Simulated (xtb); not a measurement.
# CH6F2Ge2 (SMILES [F][GeH2][CH](F)[GeH3]): GFN2-xTB

What is the vertical singlet–triplet gap of CH6F2Ge2 at GFN2-xTB? 

The calculation is run with xtb 6.7.1.

10 further runs of the same task are left out: 10 set aside as unsound or not needed.

## Step 1: The system as given

The species is CH6F2Ge2 (11 atoms), meant as a singlet with charge 0. As SMILES, `[F][GeH2][CH](F)[GeH3]`. The shape comes from GFN2-xTB, which is rough for such elements, and wasn't checked as a minimum. This is one conformer, not always the lowest.

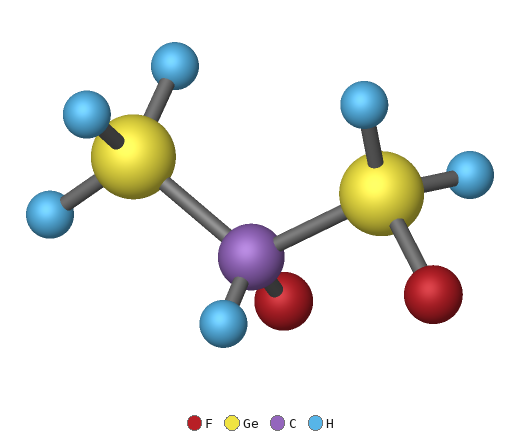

The structure, seen from a chosen angle (fluorine red, germanium yellow, carbon purple, hydrogen blue).

## Step 2: Energy and forces at GFN2-xTB

The input, start.xyz:

```xyz
11

F     -2.83522    -0.89235     0.40354
Ge    -1.53896     0.27295     0.58856
C      0.11620    -0.71997     0.09712
F      0.62978    -1.23403     1.29121
Ge     1.56388     0.34322    -0.73583
H     -1.60761     0.62826     2.04551
H     -1.97657     1.36072    -0.35626
H     -0.14468    -1.58635    -0.51822
H      1.87372     1.52502     0.12156
H      2.78340    -0.50996    -0.84873
H      1.13605     0.81248    -2.08846
```

Started as:

```sh
$ xtb start.xyz --gfn 2 --grad | tee out.txt
```

What it wrote:

```text
* xtb version 6.7.1
[...]
          :  # basis functions                  38          :
[...]
          :  # electrons                        32          :
[...]
          :  Hamiltonian                  GFN2-xTB          :
[...]
          :  net charge                          0          :
          :  unpaired electrons                  0          :
[...]
   *** convergence criteria satisfied after 12 iterations ***
[...]
         ::                     SUMMARY                     ::
         :::::::::::::::::::::::::::::::::::::::::::::::::::::
         :: total energy             -18.535476156835 Eh    ::
         :: gradient norm              0.000514771325 Eh/a0 ::
         :: HOMO-LUMO gap              6.829621356941 eV    ::
         ::.................................................::
         :: SCC energy               -18.605680506869 Eh    ::
         :: -> isotropic ES            0.018048670108 Eh    ::
         :: -> anisotropic ES          0.000568438692 Eh    ::
         :: -> anisotropic XC         -0.001465458278 Eh    ::
         :: -> dispersion             -0.006306638484 Eh    ::
         :: repulsion energy           0.070204350034 Eh    ::
         :: add. restraining           0.000000000000 Eh    ::
         :: total charge              -0.000000000000 e     ::
         :::::::::::::::::::::::::::::::::::::::::::::::::::::
[...]
        16        2.0000           -0.4250408             -11.5659 (HOMO)
        17                         -0.1740569              -4.7363 (LUMO)
[...]
     #   Z          covCN         q      C6AA      α(0)
     1   9 F        0.715    -0.271    12.000     4.091
     2  32 Ge       3.533     0.252   168.176    23.364
     3   6 C        3.474     0.033    22.008     7.029
     4   9 F        0.818    -0.232    11.573     4.019
     5  32 Ge       3.764     0.099   169.752    23.386
     6   1 H        0.938     0.031     2.572     2.508
     7   1 H        0.937     0.014     2.821     2.626
     8   1 H        0.924     0.061     2.187     2.313
     9   1 H        0.939     0.002     3.022     2.718
    10   1 H        0.939     0.012     2.853     2.641
    11   1 H        0.939    -0.002     3.083     2.745
[...]
     #   Z sym  total        # sym  WBO       # sym  WBO       # sym  WBO
 ---------------------------------------------------------------------------
     1   9 F    1.228 --     2 Ge   1.118
     2  32 Ge   3.649 --     1 F    1.118     3 C    0.821     7 H    0.809
                             6 H    0.809
     3   6 C    3.845 --     8 H    0.950     4 F    0.915     5 Ge   0.853
                             2 Ge   0.821
     4   9 F    1.091 --     3 C    0.915
     5  32 Ge   3.509 --     9 H    0.865    11 H    0.859    10 H    0.858
                             3 C    0.853
     6   1 H    0.998 --     2 Ge   0.809
     7   1 H    1.000 --     2 Ge   0.809
     8   1 H    0.996 --     3 C    0.950
     9   1 H    1.000 --     5 Ge   0.865
    10   1 H    0.997 --     5 Ge   0.858
[...]
molecular dipole:
                 x           y           z       tot (Debye)
 q only:        0.643       1.029      -0.587
   full:        0.603       0.875      -0.542       3.032
molecular quadrupole (traceless):
[...]
          | TOTAL ENERGY              -18.535476156835 Eh   |
          | GRADIENT NORM               0.000514771325 Eh/α |
          | HOMO-LUMO GAP               6.829621356941 eV   |
           -------------------------------------------------
[...]
```

Standard error:

```text
normal termination of xtb
```

It took 0.025 s on 1 thread of AMD EPYC 9R45 (Zen 5), shared host.

## Step 3: The triplet

The input, in.coord:

```
$coord angs
    -2.8352200    -0.8923500     0.4035400  F
    -1.5389600     0.2729500     0.5885600  Ge
     0.1162000    -0.7199700     0.0971200  C
     0.6297800    -1.2340300     1.2912100  F
     1.5638800     0.3432200    -0.7358300  Ge
    -1.6076100     0.6282600     2.0455100  H
    -1.9765700     1.3607200    -0.3562600  H
    -0.1446800    -1.5863500    -0.5182200  H
     1.8737200     1.5250200     0.1215600  H
     2.7834000    -0.5099600    -0.8487300  H
     1.1360500     0.8124800    -2.0884600  H
$end
```

Started as:

```sh
$ xtb in.coord --grad --json --uhf 2 --gfn2 > run.log
```

What it wrote, cut to the lines that bear on the results:

```text
* xtb version 6.7.1
[...]
          :  # basis functions                  38          :
[...]
          :  # electrons                        32          :
[...]
          :  Hamiltonian                  GFN2-xTB          :
[...]
          :  net charge                          0          :
          :  unpaired electrons                  2          :
[...]
   *** convergence criteria satisfied after 28 iterations ***
[...]
         ::                     SUMMARY                     ::
         :::::::::::::::::::::::::::::::::::::::::::::::::::::
         :: total energy             -18.270102088710 Eh    ::
         :: gradient norm              0.160616388908 Eh/a0 ::
         :: HOMO-LUMO gap              0.226530755460 eV    ::
         ::.................................................::
         :: SCC energy               -18.340306438744 Eh    ::
         :: -> isotropic ES            0.011801841511 Eh    ::
         :: -> anisotropic ES          0.000583369589 Eh    ::
         :: -> anisotropic XC          0.000901945219 Eh    ::
         :: -> dispersion             -0.006296637994 Eh    ::
         :: repulsion energy           0.070204350034 Eh    ::
         :: add. restraining           0.000000000000 Eh    ::
         :: total charge              -0.000000000001 e     ::
         :::::::::::::::::::::::::::::::::::::::::::::::::::::
[...]
        17        0.9876           -0.1585236              -4.3136 (HOMO)
        18        0.0124           -0.1501987              -4.0871 (LUMO)
[...]
molecular dipole:
                 x           y           z       tot (Debye)
 q only:        1.018       0.796      -0.510
   full:        0.614      -0.426      -0.496       2.279
molecular quadrupole (traceless):
[...]
          | TOTAL ENERGY              -18.270102088710 Eh   |
          | GRADIENT NORM               0.160616388908 Eh/α |
          | HOMO-LUMO GAP               0.226530755460 eV   |
           -------------------------------------------------
[...]
```

Standard error:

```text
normal termination of xtb
```

Run time: 0.029 s. Hardware: 1 thread of AMD EPYC 9R45 (Zen 5), shared host.

## Step 4: What came out

Level: GFN2-xTB.

| quantity | value |
| --- | --- |
| singlet: total energy | -18.53548 Eh |
| singlet: dipole moment | 3.03 D |
| singlet: HOMO energy | -11.57 eV |
| singlet: LUMO energy | -4.74 eV |
| singlet: HOMO–LUMO gap | 6.83 eV |
| singlet: dispersion energy | -16.56 kJ/mol |
| singlet: largest force on an atom | 0.015 eV/Å |
| singlet: mean polarisability (D4 model) | 77.4 bohr³ |
| triplet: total energy | -18.27010 Eh |
| triplet: dipole moment | 2.28 D |
| triplet: HOMO energy (partly filled) | -4.31 eV |
| triplet: LUMO energy | -4.09 eV |
| triplet: dispersion energy | -16.53 kJ/mol |
| triplet: largest force on an atom | 5.093 eV/Å |
| triplet: mean polarisability (D4 model) | 77.4 bohr³ |
| vertical energy of the triplet above the singlet | 7.221 eV |

What this shows: The method runs without spin polarisation, so open shells lack the exchange term that lowers high spin: such gaps come out too high and can have the wrong sign. At this shape the triplet lies 7.22 eV (167 kcal/mol) above the singlet.
